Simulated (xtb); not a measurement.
**Run report: C3H10BOSi (charge −1), geometry relaxation (part 1 of 5)**

- system: C3H10BOSi, charge −1
- method: GFN1-xTB (xtb 6.7.1)

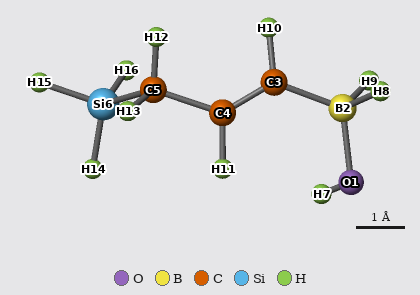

*The starting structure (ball-and-stick view, seen at a tilt; atoms are numbered from 1 in the order of the input).*

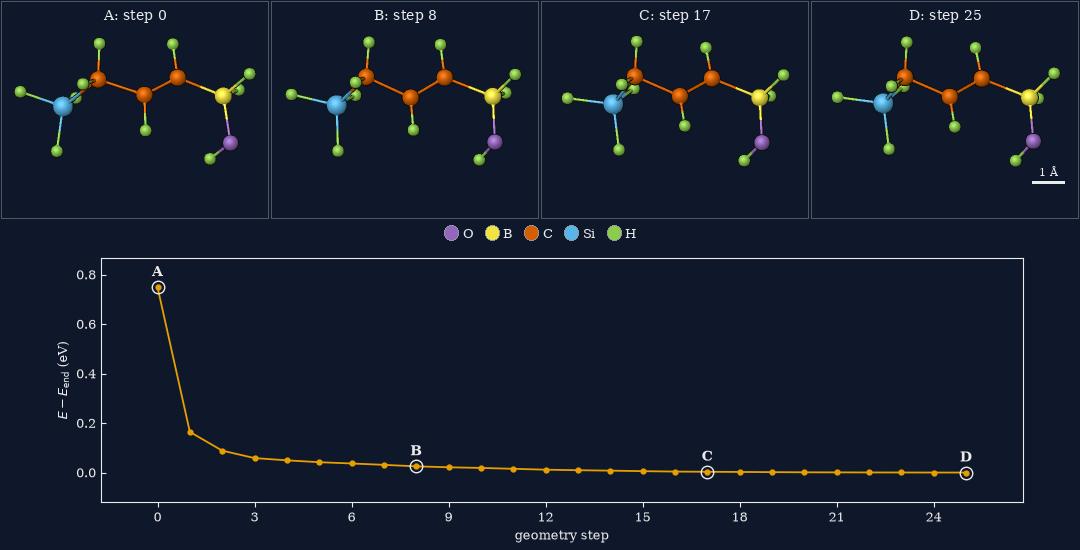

*Frames of the relaxation (ball-and-stick view, seen at a tilt) above the curves, on which the letters mark them (steps are counted from 0).*

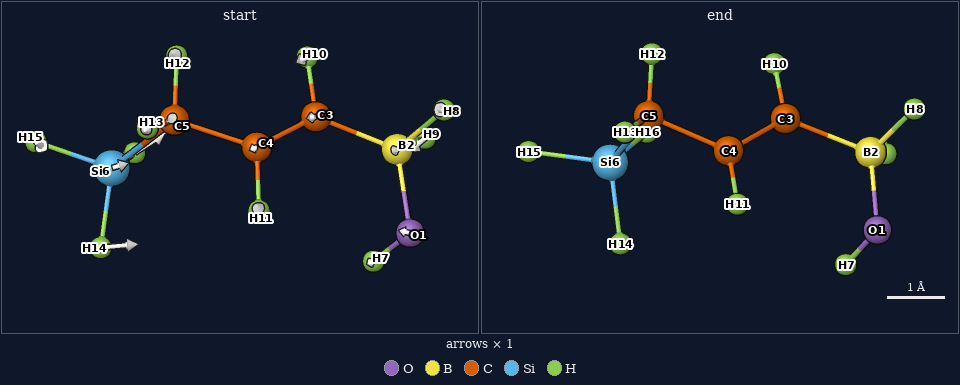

*Before (left) and after (right) the relaxation, at one scale (ball-and-stick view, seen at a tilt). The white arrows give the displacements, at true length.*

The energy falls by 0.749 eV in 25 geometry steps. The atom that moves furthest after the best rigid fit is H14 (0.71 Å). Largest moves by element: H 0.71 Å, Si 0.34 Å, C 0.26 Å, O 0.23 Å, B 0.19 Å. Among the contacts that change: B2–H8 1.328 → 1.225 Å, C4–H11 1.170 → 1.089 Å, C3–C4 1.269 → 1.341 Å, B2–C3 1.549 → 1.621 Å. Among the angles that change: C4–C5–Si6 113.4° → 93.4°, Si6–C5–H13 107.0° → 118.8°, H8–B2–H9 102.5° → 109.2°. (Atoms are counted from 1 in the order of the input.)

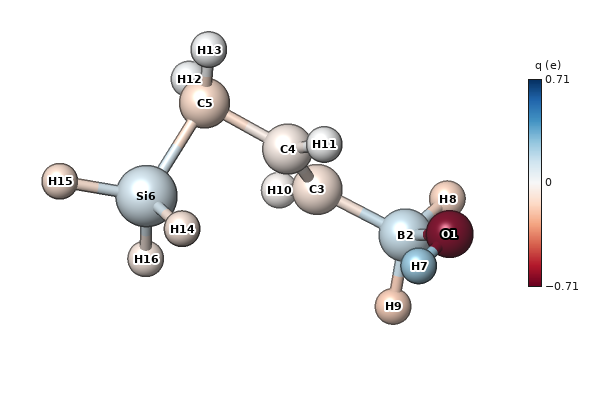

*Mulliken charges, as the colour of each atom (ball-and-stick view, seen at a tilt; atoms are numbered from 1 in the order of the input).*

By element: O −0.68, B +0.17, C −0.13 to −0.05, Si +0.13 and H −0.19 to +0.27 e.

The input that produced these results follows, with the program's output.

### Input file (mol.coord)
```
$coord
      0.295194117928      2.815030521549      5.191002075302  o
     -2.074768106749      1.490181330096      4.037267584434  b
     -1.649239578006     -0.236896066983      1.711808409992  c
      0.394933862786     -0.847504372372      0.616447559114  c
      0.878401394510     -2.338970716233     -1.810225346563  c
      1.701698375226     -0.264826219105     -4.615693853921  si
      0.956957309510      3.787030051011      3.729450095994  h
     -2.961843344171      0.114574094936      5.940524148112  h
     -3.855475931245      3.086735343747      3.672285880724  h
     -3.444914033409     -1.042165060470      0.805722527757  h
      2.283223795557      0.107166368528      1.260560708693  h
     -0.880366709679     -3.525907695111     -2.129267808183  h
      2.375253457826     -3.729884733003     -1.633271392253  h
      3.976172738825      1.160216251475     -4.469296771046  h
      2.148089480385     -1.709219485202     -6.824783693608  h
     -0.291093412237      1.428028237857     -5.301513259070  h
$end
```

### File .CHRG
```
-1
```

### File .UHF
```
0
```

### File xcontrol
```
$opt
   hessian=old
$end
```

Command:
```bash
xtb mol.coord --gfn 1 -I xcontrol -o normal -P 1 > run.log
```

### The program's output
```
* xtb version 6.7.1
   ID    Z sym.   atoms
    1    8 o      1
    2    5 b      2
    3    6 c      3-5
    4   14 si     6
    5    1 h      7-16

           -------------------------------------------------
          |                Calculation Setup                |
           -------------------------------------------------

          program call               : xtb mol.coord --gfn 1 -I xcontrol -o normal -P 1
          coordinate file            : mol.coord
          omp threads                :                     1

           -------------------------------------------------
          |                 G F N 1 - x T B                 |
           -------------------------------------------------

      * Hamiltonian:
        H0-scaling (s, p, d)           1.850000    2.250000    2.000000
        zeta-weighting                 0.000000
      * Dispersion:
        s8                             2.400000
        a1                             0.630000
        a2                             5.000000
        s9                             0.000000
      * Repulsion:
        kExp                           1.500000
        rExp                           1.000000
      * Coulomb:
        alpha                          2.000000
        third order                    atomic
        anisotropic                    false
      * Halogen bond correction:
        rad-scale                      1.300000
        damping                        0.440000

          ...................................................
          :                      SETUP                      :
          :.................................................:
          :  # basis functions                  50          :
          :  # atomic orbitals                  49          :
          :  # shells                           33          :
          :  # electrons                        36          :
          :  # halogen bonds                     0          :
          :  max. iterations                   250          :
          :  Hamiltonian                  GFN1-xTB          :
          :  restarted?                      false          :
          :  GBSA solvation                  false          :
          :  PC potential                    false          :
          :  electronic temp.          300.0000000     K    :
          :  accuracy                    1.0000000          :
          :  -> integral cutoff          0.2500000E+02      :
          :  -> integral neglect         0.1000000E-07      :
          :  -> SCF convergence          0.1000000E-05 Eh   :
          :  -> wf. convergence          0.2000000E-04 e    :
          :  Broyden damping             0.4000000          :
          :  net charge                         -1          :
          :  unpaired electrons                  0          :
          ...................................................

 iter      E             dE          RMSdq      gap      omega  full diag
   1    -20.0317782 -0.200318E+02  0.786E+00    4.50       0.0  T
   2    -20.0900741 -0.582959E-01  0.476E+00    3.65       1.0  T
   3    -20.0908878 -0.813701E-03  0.916E-01    2.75       1.0  T
   4    -20.0952180 -0.433019E-02  0.196E-01    2.97       1.0  T
   5    -20.0954072 -0.189286E-03  0.207E-02    3.08       1.2  T
   6    -20.0954113 -0.408810E-05  0.592E-03    3.07       4.2  T
   7    -20.0954115 -0.194238E-06  0.125E-03    3.08      20.1  T
   8    -20.0954115 -0.559004E-08  0.207E-04    3.08     120.5  T
   9    -20.0954115 -0.118085E-09  0.563E-05    3.08     444.3  T
  10    -20.0954115 -0.187228E-11  0.130E-05    3.08    1918.8  T

   *** convergence criteria satisfied after 10 iterations ***

         #    Occupation            Energy/Eh            Energy/eV
      -------------------------------------------------------------
         1        2.0000           -0.5253697             -14.2960
       ...           ...                  ...                  ...
        12        2.0000           -0.3299810              -8.9792
        13        2.0000           -0.3034107              -8.2562
        14        2.0000           -0.2787673              -7.5856
        15        2.0000           -0.2662483              -7.2450
        16        2.0000           -0.2592609              -7.0548
        17        2.0000           -0.2173750              -5.9151
        18        2.0000           -0.1939098              -5.2766 (HOMO)
        19                         -0.0807049              -2.1961 (LUMO)
        20                         -0.0666040              -1.8124
        21                         -0.0500261              -1.3613
        22                         -0.0226563              -0.6165
        23                          0.0122494               0.3333
       ...                                ...                  ...
        49                          1.7173738              46.7321
      -------------------------------------------------------------
                  HL-Gap            0.1132049 Eh            3.0805 eV
             Fermi-level           -0.1373074 Eh           -3.7363 eV

 SCC (total)                   0 d,  0 h,  0 min,  0.020 sec
 SCC setup                      ...        0 min,  0.000 sec (  0.866%)
 Dispersion                     ...        0 min,  0.000 sec (  0.434%)
 classical contributions        ...        0 min,  0.000 sec (  0.173%)
 integral evaluation            ...        0 min,  0.007 sec ( 35.792%)
 iterations                     ...        0 min,  0.004 sec ( 21.484%)
 molecular gradient             ...        0 min,  0.008 sec ( 40.302%)
 printout                       ...        0 min,  0.000 sec (  0.867%)

         :::::::::::::::::::::::::::::::::::::::::::::::::::::
         ::                     SUMMARY                     ::
         :::::::::::::::::::::::::::::::::::::::::::::::::::::
         :: total energy             -19.877041369508 Eh    ::
         :: gradient norm              0.186441879324 Eh/a0 ::
         :: HOMO-LUMO gap              3.080462566538 eV    ::
         ::.................................................::
         :: SCC energy               -20.095411527003 Eh    ::
         :: -> electrostatic           0.164957143130 Eh    ::
         :: repulsion energy           0.224182944199 Eh    ::
         :: dispersion energy         -0.005812786703 Eh    ::
         :: halogen bond corr.         0.000000000000 Eh    ::
         :: add. restraining           0.000000000000 Eh    ::
         :: total charge              -1.000000000000 e     ::
         :::::::::::::::::::::::::::::::::::::::::::::::::::::

      -----------------------------------------------------------
     |                   =====================                   |
     |                        A N C O P T                        |
     |                   =====================                   |
     |               Approximate Normal Coordinate               |
     |                Rational Function Optimizer                |
      -----------------------------------------------------------
      -----------------------------------------------------------
     |                   =====================                   |
     |                        A N C O P T                        |
     |                   =====================                   |
     |               Approximate Normal Coordinate               |
     |                Rational Function Optimizer                |
      -----------------------------------------------------------

          ...................................................
          :                      SETUP                      :
          :.................................................:
          :   optimization level            normal          :
          :   max. optcycles                   200          :
          :   ANC micro-cycles                  20          :
          :   degrees of freedom                42          :
          :.................................................:
          :   RF solver                   davidson          :
          :   write xtbopt.log                true          :
          :   linear?                        false          :
          :   energy convergence         0.5000000E-05 Eh   :
          :   grad. convergence          0.1000000E-02 Eh/α :
          :   maxmium RF displ.          1.0000000          :
          :   Hlow (freq-cutoff)         0.1000000E-01      :
          :   Hmax (freq-cutoff)         5.0000000          :
          :   S6 in model hess.         20.0000000          :
          ...................................................

generating ANC from exact Hessian ...
Using Lindh-Hessian (1995)
 Shifting diagonal of input Hessian by    9.4849940835526735E-003
 Lowest  eigenvalues of input Hessian
    0.000000    0.000000    0.000000    0.000000    0.000000    0.000000
    0.010000    0.010693    0.011004    0.014003    0.015626    0.016064
    0.022278    0.023479    0.025033    0.026571    0.027134    0.029331
 Highest eigenvalues
    0.928303    0.977893    1.068819    1.179977    1.286243    2.035176

........................................................................
.............................. CYCLE    1 ..............................
........................................................................

 iter      E             dE          RMSdq      gap      omega  full diag
   1    -20.0954115 -0.200954E+02  0.330E-06    3.08       0.0  T
   2    -20.0954115 -0.117240E-12  0.931E-07    3.08   26844.9  T
   3    -20.0954115  0.710543E-14  0.286E-07    3.08   87413.5  T
     SCC iter.                  ...        0 min,  0.001 sec
     gradient                   ...        0 min,  0.008 sec
 * total energy  :   -19.8770414 Eh     change       -0.4902745E-12 Eh
   gradient norm :     0.1864419 Eh/α   predicted     0.0000000E+00 (-100.00%)
   displ. norm   :     0.3357694 α      lambda       -0.3495380E-01
   maximum displ.:     0.1844195 α      in ANC's #17, #12, #29, ...

........................................................................
.............................. CYCLE    2 ..............................
........................................................................

 iter      E             dE          RMSdq      gap      omega  full diag
   1    -20.1016168 -0.201016E+02  0.155E-01    3.20       0.0  T
   2    -20.1017861 -0.169378E-03  0.573E-02    3.27       1.0  T
   3    -20.1017953 -0.912930E-05  0.262E-02    3.30       1.0  T
   4    -20.1017961 -0.799943E-06  0.906E-03    3.30       2.8  T
   5    -20.1017961 -0.647728E-07  0.210E-03    3.30      11.9  T
   6    -20.1017961 -0.825700E-08  0.300E-04    3.30      83.2  T
   7    -20.1017961 -0.381100E-09  0.406E-05    3.30     615.2  T
   8    -20.1017961 -0.946088E-11  0.126E-05    3.30    1983.4  T
     SCC iter.                  ...        0 min,  0.003 sec
     gradient                   ...        0 min,  0.008 sec
 * total energy  :   -19.8985324 Eh     change       -0.2149100E-01 Eh
   gradient norm :     0.0568773 Eh/α   predicted    -0.1944727E-01 (  -9.51%)
   displ. norm   :     0.2837346 α      lambda       -0.7938610E-02
   maximum displ.:     0.1160848 α      in ANC's #8, #6, #23, ...

........................................................................
.............................. CYCLE    3 ..............................
........................................................................

 iter      E             dE          RMSdq      gap      omega  full diag
   1    -20.1107636 -0.201108E+02  0.113E-01    3.21       0.0  T
   2    -20.1108271 -0.634043E-04  0.490E-02    3.26       1.0  T
   3    -20.1108308 -0.373139E-05  0.158E-02    3.28       1.6  T
   4    -20.1108309 -0.104311E-06  0.330E-03    3.28       7.6  T
   5    -20.1108309 -0.349054E-07  0.122E-03    3.28      20.5  T
   6    -20.1108309 -0.400405E-08  0.236E-04    3.28     106.1  T
   7    -20.1108309 -0.210697E-09  0.376E-05    3.28     664.7  T
   8    -20.1108309 -0.765610E-11  0.848E-06    3.28    2946.8  T
     SCC iter.                  ...        0 min,  0.003 sec
     gradient                   ...        0 min,  0.008 sec
 * total energy  :   -19.9013173 Eh     change       -0.2784941E-02 Eh
   gradient norm :     0.0283491 Eh/α   predicted    -0.4288854E-02 (  54.00%)
   displ. norm   :     0.1726655 α      lambda       -0.1925939E-02
   maximum displ.:     0.0857665 α      in ANC's #12, #8, #6, ...

........................................................................
.............................. CYCLE    4 ..............................
........................................................................
```

Time and hardware: the xtb run behind this (16 atoms in its input) took 0.49 s of wall time on one thread of Intel Xeon at 2.7 GHz. The host was shared, so the time is rough.
